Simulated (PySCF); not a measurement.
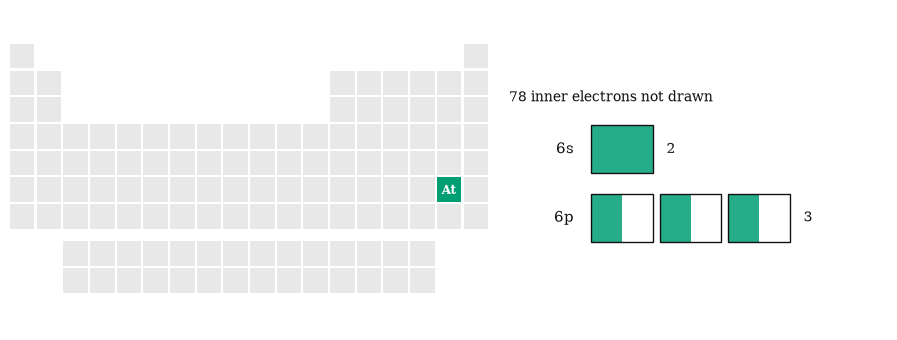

Fig. 1: Left, the place of astatine in the periodic table; right, the outer shells of the nominal configuration: a box for each of the 2l + 1 orbitals, shaded by the share of the shell that is filled, with the electron count at the right.

## At²⁺: atomic calculation

At²⁺, configuration 1s2 2s2 2p6 3s2 3p6 3d10 4s2 4p6 4d10 4f14 5s2 5p6 5d10 6s2 6p3, multiplicity 4. Computed at this level: unrestricted MN15, jorge-DZP-DKH, spin-free X2C-1e, Gaussian nucleus (PySCF).

Input:
```python
from pyscf import gto, scf, dft, mp, cc
import basis_set_exchange as bse
mol = gto.M(atom="At 0 0 0", charge=2, spin=3, symmetry="D2h",
            basis=gto.basis.parse(bse.get_basis("jorge-DZP-DKH", elements=["At"], fmt="nwchem", header=False)),
            nucmod="G")
mf = dft.UKS(mol, xc="MN15").sfx2c1e()
mf.irrep_nelec = {'Ag': (12, 12), 'B1g': (3, 3), 'B2g': (3, 3), 'B3g': (3, 3), 'Au': (1, 1), 'B1u': (7, 6), 'B2u': (7, 6), 'B3u': (7, 6)}
mf.kernel()
```

The script is an equivalent of what the driver set up; the driver started from orbitals of its own, so the log can be shorter than this script's would be, and it computed the properties (radii, ⟨L²⟩, response) afterwards. It held the occupations shell by shell, which the script's counts by irreducible representation don't always enforce.

The run was one of a batch that the task file lists, launched with:
```bash
OMP_NUM_THREADS=1 python <driver script> TASK.json OUT
```

Output (extracts):
```
damping factor = 0
level_shift factor = 0
DIIS = <class 'pyscf.scf.diis.CDIIS'>
diis_start_cycle = 1
diis_space = 10
diis_damp = 0
SCF conv_tol = 1e-09
SCF conv_tol_grad = None
number electrons alpha = 43  beta = 40
XC functionals = MN15
    H. S. Yu, X. He, S. L. Li, and D. G. Truhlar.,  Chem. Sci. 7, 5032-5051 (2016)
    H. S. Yu, X. He, S. L. Li, and D. G. Truhlar.,  Chem. Sci. 7, 5032-5051 (2016)
cycle= 1 E= -22870.7298110127  delta_E= -0.102  |g|= 0.147  |ddm|= 0.63
cycle= 2 E= -22870.731218601  delta_E= -0.00141  |g|= 0.0581  |ddm|= 0.181
cycle= 3 E= -22870.7316070882  delta_E= -0.000388  |g|= 0.00492  |ddm|= 0.0421
cycle= 4 E= -22870.7316099781  delta_E= -2.89e-06  |g|= 7.6e-05  |ddm|= 0.00559
cycle= 5 E= -22870.7316099807  delta_E= -2.64e-09  |g|= 8.62e-06  |ddm|= 0.00048
cycle= 6 E= -22870.7316099807  delta_E= -4.37e-11  |g|= 1.27e-06  |ddm|= 8.21e-05
converged SCF energy = -22870.7316099807  <S^2> = 3.7509917  2S+1 = 4.0004958
```

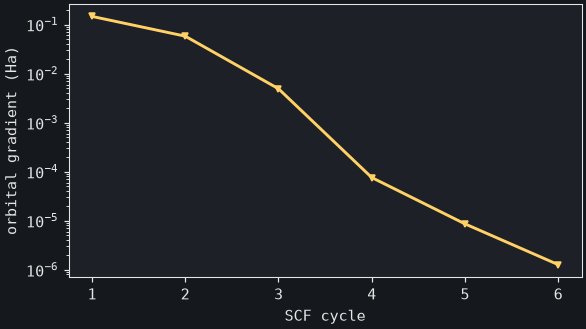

Fig. 2: Convergence: orbital gradient against the SCF cycle. The residual falls at every step. It goes from 0.15 to 1.3×10⁻⁶ in 6 steps.

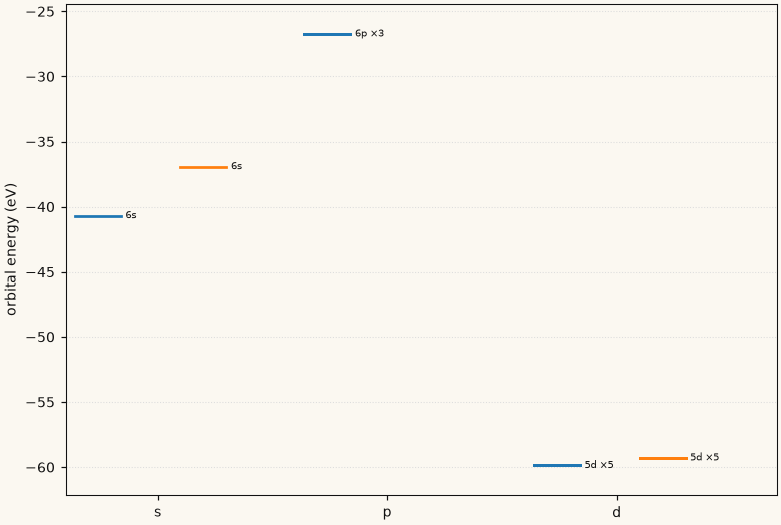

Fig. 3: Orbital energies of the mean field, from the top down to −59.9 eV, by angular momentum, α spin at the left of each column and β at the right; ×n counts the orbitals under one label. The highest filled orbital is 6p α at −26.7 eV, the lowest empty one p β at −20.2 eV.

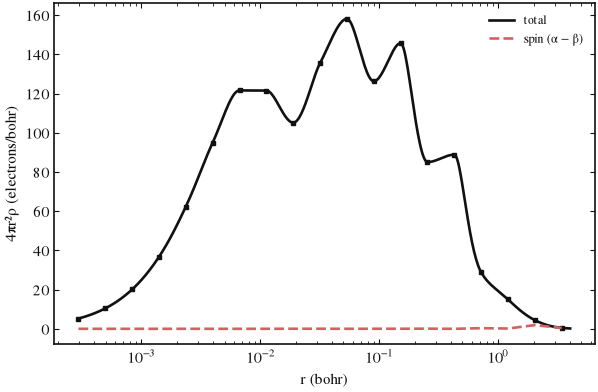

Fig. 4: Spherically averaged radial density 4πr²ρ of the mean field and its spin part; markers are the stored points, which are sparse, and the line is a monotone interpolation between them. The largest stored value is 158 electrons/bohr at r = 0.054 bohr. Root-mean-square radii of the shells: 4d 0.449, 5s 0.887, 5p 0.939, 5d 1.21, 6s 2.04, 6p 2.43 bohr.

Summary:

- outcome: converged
- total energy: −22870.7316 hartree
- ⟨S²⟩: 3.751
- SCF iterations: 6
- hardware: 1 thread of Arm Neoverse V1, 23 GiB of memory available, shared host
- wall time: 5.6 s

Remarks:

Radii and densities are those of the two-component orbitals, without the picture-change correction, so the innermost s shells come out slightly too small (about 1 % for 1s near Z = 40, more for heavier atoms).
